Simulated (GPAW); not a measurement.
## Ni3 Cu4 Ni3 111: parallel and opposed starts

Wanted: the moments of Ni3 Cu4 Ni3 111 and the energy of each order that was tried.

Calculated with GPAW 26.7.0; PBE; plane waves with GPAW's PAW setups, scalar-relativistic.

## Step 1: The starting structure

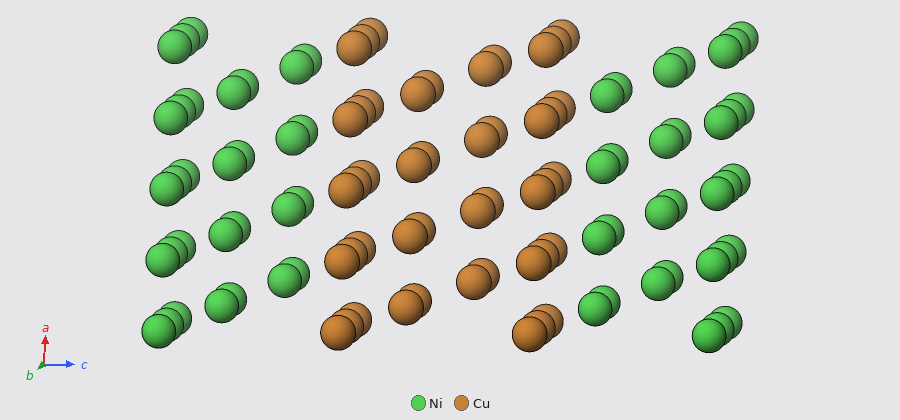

The cell as given, from the side, with the c axis across the page (nickel green, copper orange). 4×2×1 cells are drawn. Some periodic images of atoms are drawn too.

The cell holds 10 atoms: 6 Ni and 4 Cu. Cell: a = 2.556 Å, b = 2.556 Å, c = 29.972 Å, α = 90.0°, β = 90.0°, γ = 120.0°. ideal sites on the substrate's mesh, layer spacings from atomic volumes, unrelaxed, 12 A of vacuum. Vacuum lies along c.

## Step 2: Order 1, typed as ferro ++++++

Parallel moments need no larger cell; this start tests for a ferromagnetic state only.

Contents of order1.py:

```python
import json
import numpy as np
from ase import Atoms
from ase.parallel import paropen, parprint
from gpaw import GPAW

atoms = Atoms(['Ni', 'Ni', 'Ni', 'Cu', 'Cu', 'Cu', 'Cu', 'Ni', 'Ni', 'Ni'],
    cell=[[2.556191, 0.0, 0.0],
         [-1.278096, 2.213726, 0.0],
         [0.0, 0.0, 29.972302]],
    scaled_positions=[[0.0, 0.0, 0.200185],
         [0.333333, 0.666667, 0.264452],
         [0.666667, 0.333333, 0.328719],
         [0.0, 0.0, 0.39564],
         [0.333333, 0.666667, 0.465213],
         [0.666667, 0.333333, 0.534787],
         [0.0, 0.0, 0.60436],
         [0.333333, 0.666667, 0.671281],
         [0.666667, 0.333333, 0.735548],
         [0.0, 0.0, 0.799815]],
    pbc=True,
    magmoms=[0.8, 0.8, 0.8, 0.0, 0.0, 0.0, 0.0, 0.8, 0.8, 0.8])
atoms.calc = GPAW(mode={'name': 'pw', 'ecut': 450},
    xc='PBE',
    kpts={'size': (20, 20, 1), 'gamma': True},
    occupations={'name': 'fermi-dirac', 'width': 0.05},
    convergence={'density': 1e-05, 'energy': 1e-05},
    maxiter=200,
    mixer={'name': 'pulay', 'beta': 0.03, 'nmaxold': 8, 'weight': 100},
    symmetry={'tolerance': 1e-4},
    txt='order1.txt')
e = atoms.get_potential_energy(force_consistent=True)
res = {'free_energy': e, 'energy_sigma0': atoms.get_potential_energy(), 'fermi_energy': atoms.calc.get_fermi_level()}
res['moments'] = atoms.get_magnetic_moments().tolist()
res['total'] = atoms.get_magnetic_moment()
parprint('site moments (muB):', np.round(res['moments'], 3))
parprint(f"total moment: {res['total']:.3f} muB")
parprint(f'free energy: {e:.6f} eV')
atoms.calc.write('order1.gpw')
with paropen('results.json', 'w') as f:
    json.dump(res, f)
```

Run with:

```sh
OMP_NUM_THREADS=1 mpirun -n 4 gpaw python order1.py > order1.log
```

Numbers of over 12 decimals in the logs are rounded to 6 here.

Log:

```text
site moments (muB): [0.761 0.731 0.517 0.003 0.006 0.006 0.003 0.517 0.731 0.761]
total moment: 3.809 muB
free energy: -56.601413 eV

--- order1.txt ---
Input parameters:
  mode=PW(ecut=450),
  convergence={'density': 1e-05, 'energy': 1e-05},
  kpts=MonkhorstPack(size=(20, 20, 1), gamma=True),
  maxiter=200,
  mixer=Pulay(name='pulay', nmaxold=8, beta=0.03, weight=100, sigma=0.015, g_ss=None),
  occupations=Occupations(name='fermi-dirac', width=0.05),
  symmetry=Symmetry(tolerance=0.0001),
  xc=XC(name='PBE')

Diagonalizing LCAO Hamiltonian
Converting LCAO to pw mode

       Ni

           Ni

        Ni

       Cu

           Cu

        Cu

       Cu

           Ni

        Ni

       Ni

Atoms  # Å, Bohr magnetons
|   | symbol |         x |        y |         z |    initial magnetic moments |
|---|--------|-----------|----------|-----------|-----------------------------|
| 0 |     Ni |  0.000000 | 0.000000 |  6.000005 | ( 0.0000,  0.0000,  0.8000) |
| 1 |     Ni | -0.000002 | 1.475818 |  7.926235 | ( 0.0000,  0.0000,  0.8000) |
| 2 |     Ni |  1.278097 | 0.737908 |  9.852465 | ( 0.0000,  0.0000,  0.8000) |
| 3 |     Cu |  0.000000 | 0.000000 | 11.858242 | ( 0.0000,  0.0000,  0.0000) |
| 4 |     Cu | -0.000002 | 1.475818 | 13.943505 | ( 0.0000,  0.0000,  0.0000) |
| 5 |     Cu |  1.278097 | 0.737908 | 16.028797 | ( 0.0000,  0.0000,  0.0000) |
| 6 |     Cu |  0.000000 | 0.000000 | 18.114060 | ( 0.0000,  0.0000,  0.0000) |
| 7 |     Ni | -0.000002 | 1.475818 | 20.119837 | ( 0.0000,  0.0000,  0.8000) |
| 8 |     Ni |  1.278097 | 0.737908 | 22.046067 | ( 0.0000,  0.0000,  0.8000) |
| 9 |     Ni |  0.000000 | 0.000000 | 23.972297 | ( 0.0000,  0.0000,  0.8000) |

Unit cell  # Å
| periodic |         x |        y |         z |   lengths |     angles |
|----------|-----------|----------|-----------|-----------|------------|
|      yes |  2.556191 | 0.000000 |  0.000000 |  2.556191 |  90.000000 |
|      yes | -1.278096 | 2.213726 |  0.000000 |  2.556191 |  90.000000 |
|      yes |  0.000000 | 0.000000 | 29.972302 | 29.972302 | 120.000014 |

Number of symmetries: 12

BZ-sampling:
  Number of BZ points: 400
  Number of IBZ points: 44

  Monkhorst-Pack size: [20, 20, 1]
  Monkhorst-Pack shift: [0.025, 0.025, 0.0]

K-points  # in reciprocal-cell coordinates
|     |                                coordinates |     weight |
|-----|--------------------------------------------|------------|
|   0 | ( -0.00000000,  -0.00000000,   0.00000000) | 0.00250000 |
|   1 | (  0.05000000,  -0.00000000,   0.00000000) | 0.01500000 |
|   2 | (  0.10000000,  -0.05000000,   0.00000000) | 0.01500000 |
|   3 | (  0.10000000,  -0.00000000,   0.00000000) | 0.01500000 |
|   4 | (  0.15000000,  -0.05000000,   0.00000000) | 0.03000000 |
|   5 | (  0.15000000,  -0.00000000,   0.00000000) | 0.01500000 |
|   6 | (  0.20000000,  -0.10000000,   0.00000000) | 0.01500000 |
|   7 | (  0.20000000,  -0.05000000,   0.00000000) | 0.03000000 |
|   8 | (  0.20000000,  -0.00000000,   0.00000000) | 0.01500000 |
|   9 | (  0.25000000,  -0.10000000,   0.00000000) | 0.03000000 |
| ... |                                            |            |
|  43 | (  0.50000000,   0.50000000,   0.00000000) | 0.00750000 |

Plane wave coefficients: 3781
Cutoff: 450.000000 eV

Spin-components: 2 (collinear spins)
Bands:           91
Projectors:      60
Spin-degeneracy: 1
Datatype:        complex128

Parallelization:
  kpt:    4
  domain: 1
  band:   1

Density:
  Valence electrons: 140.0
  Components: 2
  Grid points: [ 14  14 147]
  Charge: 0.0  # |e|

Potential:
  Grid points: [ 14  14 147]

species:
  Ni:
    name:    Nickel
    Z:       28.0
    valence: 16
    core:    12
    charge:  0.0  # [|e|]
    compensation charges:
      type: gauss
      rc: 0.36  # [Å]
      lmax: 2
    cutoffs:
      filter: 2.14  # [Å]
      core: 1.98  # [Å]
    projectors
    | kind |    occ | energy [eV] | rcut [Å] |
    |------|--------|-------------|----------|
    |   4s |  2.000 |      -5.642 |    1.164 |
    |   3p |  6.000 |     -71.394 |    1.207 |
    |   4p |  0.000 |      -1.226 |    1.207 |
    |   3d |  8.000 |      -8.875 |    1.138 |
    |    s |        |      21.570 |    1.164 |
    |    d |        |      18.337 |    1.138 |

    Using partial waves for Ni as LCAO basis

  Cu:
    name:    Copper
    Z:       29.0
    valence: 11
    core:    18
    charge:  0.0  # [|e|]
    compensation charges:
      type: gauss
      rc: 0.33  # [Å]
      lmax: 2
    cutoffs:
      filter: 2.06  # [Å]
      core: 2.43  # [Å]
    projectors
    | kind |    occ | energy [eV] | rcut [Å] |
    |------|--------|-------------|----------|
    |   4s |  1.000 |      -4.609 |    1.164 |
    |   4p |  0.000 |      -0.698 |    1.164 |
    |   3d | 10.000 |      -5.039 |    1.058 |
    |    s |        |      22.603 |    1.164 |
    |    p |        |      26.513 |    1.164 |
    |    d |        |      22.172 |    1.058 |

    Using partial waves for Cu as LCAO basis

Reference energy: -428293.798048  # eV

eigensolver:
  PPCG
  Converge bands: occupied
  niter=2

density mixing:
  Pulay-Mixer
  Linear mixing parameters: 0.03
  Old densities: 8
  Fourier metric: weight=100, sigma=0.015

occupation numbers:
  Fermi-Dirac:
    width: 0.0500  # eV

poisson solver:
  ecut: 3600.000000  # eV

xc functional:
  name: PBE with 2 nearest neighbor stencil

convergence criteria:
- Maximum integral of absolute [dens]ity change: 1e-05 electrons / valence electron
- Maximum [total energy] change in last 3 cyles: 1e-05 eV / valence electron
- Maximum integral of absolute [eigenst]ate change: 4e-08 eV^2 / valence electron
maximum number of iterations: 200

SCF iterations
|iter     |      energy | eigst |  dens |  magmom |
|---------|-------------|-------|-------|---------|
|iter:   1|       0s |  -85.970623 | +0.59 |       |  +4.8043|
|iter:   2|      13s | -192.001993 | +1.15 | -0.72 |  +4.6706|
|iter:   3|      26s |  -64.519971 | -0.18 | -0.56 |  +4.6358|
|iter:   4|      40s |  -59.157488 | -1.24 | -1.01 |  +4.6387|
|iter:   5|      53s |  -57.723312 | -1.76 | -1.20 |  +4.6160|
|iter:   6|      66s |  -57.774742 | -1.46 | -1.34 |  +4.5413|
|iter:   7|      80s |  -56.974076 | -2.26 | -1.23 |  +4.5039|
|iter:   8|      93s |  -56.790115 | -1.92 | -1.37 |  +4.3939|
|iter:   9|     106s |  -56.501206 | -2.34 | -1.54 |  +4.3046|
|iter:  10|     120s |  -56.415804 | -3.09 | -1.60 |  +4.2737|
[... 31 iterations left out ...]
|iter:  42|     532s |  -56.556184c| -7.60c| -4.30 |  +3.8099|
|iter:  43|     545s |  -56.556184c| -7.63c| -4.32 |  +3.8095|
|iter:  44|     558s |  -56.556180c| -7.75c| -4.38 |  +3.8092|
|iter:  45|     571s |  -56.556174c| -7.75c| -4.50 |  +3.8092|
|iter:  46|     578s |  -56.556173c| -8.10c| -4.71 |  +3.8093|
|iter:  47|     584s |  -56.556173c| -8.29c| -4.77 |  +3.8093|
|iter:  48|     591s |  -56.556169c| -7.80c| -4.79 |  +3.8091|
|iter:  49|     597s |  -56.556168c| -8.07c| -4.92 |  +3.8091|
|iter:  50|     603s |  -56.556166c| -7.77c| -4.98 |  +3.8089|
|iter:  51|     610s |  -56.556166c| -7.99c| -5.10c|  +3.8090|

Converged in 51 steps
Energy contributions relative to reference atoms: (reference = -428293.798048)

Energy contributions:
  Kinetic:         -14.155062
  Coulomb:          13.651786
  Zero:              1.218021
  External:          0.000000
  Xc:              -57.225665
  Entropy:          -0.090493
  Spinorbit:         0.000000
  ----------------------------
  Free energy:     -56.601413
  Extrapolated:    -56.556166

dipole moment: (-10.784377, -18.679093, 0.000001)  # |e|*Ang

Total magnetic moment: (0.000000, 0.000000, 3.808957)

Local magnetic moments
|        x |        y |        z |
|----------|----------|----------|
| 0.000000 | 0.000000 | 0.761469 |  # Ni   0
| 0.000000 | 0.000000 | 0.731364 |  # Ni   1
| 0.000000 | 0.000000 | 0.516726 |  # Ni   2
| 0.000000 | 0.000000 | 0.002854 |  # Cu   3
| 0.000000 | 0.000000 | 0.005592 |  # Cu   4
| 0.000000 | 0.000000 | 0.005592 |  # Cu   5
| 0.000000 | 0.000000 | 0.002854 |  # Cu   6
| 0.000000 | 0.000000 | 0.516726 |  # Ni   7
| 0.000000 | 0.000000 | 0.731364 |  # Ni   8
| 0.000000 | 0.000000 | 0.761469 |  # Ni   9

Fermi level: 3.890
Eigenvalues  # (at kpt = [-0.000, -0.000, 0.000])
| band index |      eig [eV] | occ [0-1] |      eig [eV] | occ [0-1] |
|------------|---------------|-----------|---------------|-----------|
|          0 |       -60.388 |     1.000 |       -59.465 |     1.000 |
|        ... |               |           |               |           |
|         67 |         2.615 |     1.000 |         3.230 |     1.000 |
|         68 |         2.626 |     1.000 |         3.231 |     1.000 |
|         69 |         2.865 |     1.000 |         3.498 |     1.000 |
|         70 |         2.865 |     1.000 |         3.498 |     1.000 |
|         71 |         2.867 |     1.000 |         3.498 |     1.000 |
|         72 |         2.867 |     1.000 |         3.499 |     1.000 |
|         73 |         3.253 |     1.000 |         4.033 |     0.054 |
|         74 |         3.253 |     1.000 |         4.059 |     0.032 |
|         75 |         3.253 |     1.000 |         4.059 |     0.032 |
|         76 |         3.253 |     1.000 |         4.060 |     0.032 |
|         77 |         4.009 |     0.084 |         4.060 |     0.032 |
|         78 |         4.139 |     0.007 |         4.137 |     0.007 |
|         79 |         8.481 |     0.000 |         8.464 |     0.000 |
|         80 |         8.861 |     0.000 |         8.922 |     0.000 |
|         81 |         9.432 |     0.000 |         9.428 |     0.000 |
|         82 |        10.636 |     0.000 |        10.726 |     0.000 |
|        ... |               |           |               |           |
|         90 |        21.028 |     0.000 |        21.079 |     0.000 |

No gap
No difference between direct/indirect transitions
```

Run time: 11 min. Hardware: 4 MPI ranks of Arm Neoverse V2, shared host; peak memory 1.4 GiB; 42 min of CPU time.

Spin moment in the augmentation sphere by atom:

| atom | spin moment in the augmentation sphere (μB) |
| --- | --- |
| Ni1 | 0.761 |
| Ni2 | 0.731 |
| Ni3 | 0.517 |
| Cu4 | 0.003 |
| Cu5 | 0.006 |
| Cu6 | 0.006 |
| Cu7 | 0.003 |
| Ni8 | 0.517 |
| Ni9 | 0.731 |
| Ni10 | 0.761 |

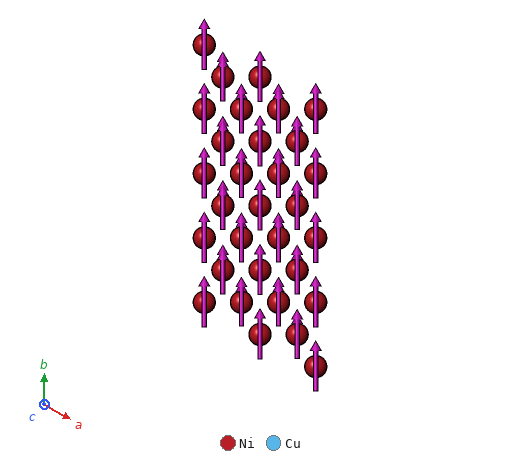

Spin moment in the augmentation sphere as arrows, the longest 0.761 μB. Up and down stand for the sign. Arrows give size and sign along the axis of quantisation, drawn up and down the page. 2×4×1 cells are drawn. Some periodic images of atoms are drawn too.

Numbers from this step:

- magnetization: 3.809 μB
- final state: ferromagnetic

After 51 cycles the largest moment stands at 0.761 μB.

[end of part 1 of 2]

[Logs and program files are shortened in this print: banners, set-up blocks, solver, clock and traceback lines can be left out without a mark of their own.]

[Logs are printed without paths, hosts, clocks, repeated set-up lines and the standing remarks that a program may print on its own settings, such as how far it seeks lower states.]

[Hosts, paths, dates, database ids (printed as entryN), source tags and the programs' standing remarks are cut or masked in the printed files.]

[Where a cell is said to come from a database of computed structures, the database is the Materials Project.]
